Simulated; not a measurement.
## Hg⁺: atomic calculation

System: the Hg⁺ ion in the configuration [Xe] 4f14 5d10 6s1. The speed of light is set to 13703.6 atomic units.
Method: Dirac Kohn-Sham, PBE, spin-unpolarised, spherical densities, point nucleus (the in-house radial solver).

### Input file
```
Z 80
configuration [Xe] 4f14 5d10 6s1
relativity Dirac
functional pbe,pbe
spin unpolarised
j_filling average
nucleus point
c 13703.59991
```

Energies in input and log are in hartree, lengths in bohr.

Hardware: 1 CPU thread, shared host.

### The program's output
```
1s1/2   1   2.0000       -2757.25525010
2s1/2   1   2.0000        -461.83222231
2p1/2   1   2.0000        -444.26139882
2p3/2   1   4.0000        -444.25573890
3s1/2   1   2.0000        -108.95520591
3p1/2   1   2.0000        -100.64664730
3p3/2   1   4.0000        -100.64541377
3d3/2   1   4.0000         -85.14335267
3d5/2   1   6.0000         -85.14301985
4s1/2   1   2.0000         -23.56718385
4p1/2   1   2.0000         -19.96160079
4p3/2   1   4.0000         -19.96130843
4d3/2   1   4.0000         -13.32381837
4d5/2   1   6.0000         -13.32374904
4f5/2   1   6.0000          -4.39728080
4f7/2   1   8.0000          -4.39726433
5s1/2   1   2.0000          -3.72160790
5p1/2   1   2.0000          -2.56015224
5p3/2   1   4.0000          -2.56010182
5d3/2   1   4.0000          -0.74768320
5d5/2   1   6.0000          -0.74767617
6s1/2   1   1.0000          -0.44861378
Etot -18412.529226795832
Ekin 18408.333712278167
Encl -43823.76899486612
Eh 7351.580147615049
Exc -348.67409182292755
err 1.8042782149139632e-09
it 15
```

### Orbitals

```tsv
orbital	occupation	energy (eV)	⟨r⟩ (bohr)	outer maximum (bohr)
1s	2	−75028.7	0.01892	0.0126
2s	2	−12567.1	0.07966	0.0682
2p1/2	2	−12089.0	0.06730	0.0529
2p3/2	4	−12088.8	0.06730	0.0529
3s	2	−2964.8	0.2008	0.186
3p1/2	2	−2738.7	0.1912	0.175
3p3/2	4	−2738.7	0.1912	0.175
3d3/2	4	−2316.9	0.1669	0.138
3d5/2	6	−2316.9	0.1669	0.138
4s	2	−641.296	0.4411	0.415
4p1/2	2	−543.183	0.4447	0.414
4p3/2	4	−543.175	0.4447	0.414
4d3/2	4	−362.560	0.4515	0.406
4d5/2	6	−362.558	0.4515	0.406
4f5/2	6	−119.656	0.4714	0.362
4f7/2	8	−119.656	0.4714	0.362
5s	2	−101.270	1.001	0.915
5p1/2	2	−69.665	1.085	0.968
5p3/2	4	−69.664	1.085	0.968
5d3/2	4	−20.345	1.441	1.15
5d5/2	6	−20.345	1.441	1.15
6s	1	−12.207	2.851	2.43
```

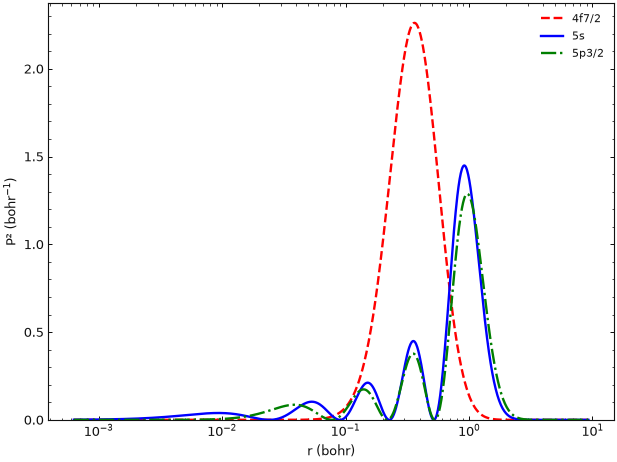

*The radial probability densities P² (large components) of 5p3/2, 5s and 4f7/2.*

4f7/2: outer maximum at 0.362 bohr, ⟨r⟩ = 0.471 bohr, 0 nodes, eigenvalue −119.7 eV; 5s: outer maximum at 0.915 bohr, ⟨r⟩ = 1.00 bohr, 4 nodes, eigenvalue −101.3 eV; 5p3/2: outer maximum at 0.968 bohr, ⟨r⟩ = 1.08 bohr, 3 nodes, eigenvalue −69.7 eV.

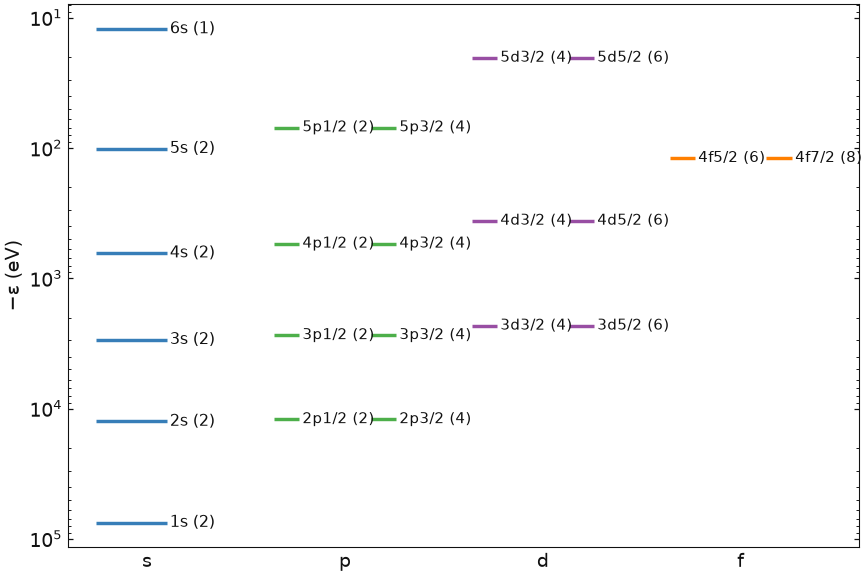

*All occupied levels, on a logarithmic scale of binding energy, are drawn by angular momentum (occupations in brackets, the lower j at the left of each column).*

The highest occupied level is 6s at −12.2 eV. The highest 5 occupied levels, from the top down, are 6s (−12.2 eV), 5d5/2 (−20.3 eV), 5d3/2 (−20.3 eV), 5p3/2 (−69.7 eV), 5p1/2 (−69.7 eV). Spin-orbit splittings: 5d 0.000191 eV, 5p 0.00137 eV, 4f 0.000448 eV, 4d 0.00189 eV.

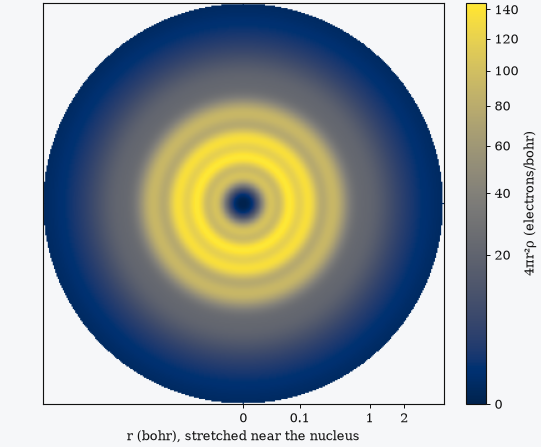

*The radial density 4πr²ρ as a disc about the nucleus, with the radius drawn as r to the power 0.35.*

There are 4 maxima, at r = 0.0141, 0.0582, 0.149 and 0.378 bohr, parted by minima at 0.0245, 0.0994 and 0.272 bohr, inside which lie 1.9, 11.4 and 30.5 electrons. The configuration has 6 principal shells, so not every shell has a maximum of its own.

### Key numbers

| quantity | value |
| --- | --- |
| outcome | converged |
| total energy | −18412.5292 hartree |
| kinetic energy | 18408.3337 hartree |
| electron–nucleus energy | −43823.7690 hartree |
| Hartree energy | 7351.5801 hartree |
| exchange–correlation energy | −348.674092 hartree |
| radius at density 0.001 e/bohr³ | 4.02 bohr |
| SCF iterations | 15 |

### Notes

The speed of light is 100 times its true value, so the relativistic shifts and splittings are not those of the real element.

Timing: the run behind this took 0.17 s (wall time) on one thread (processor not recorded).
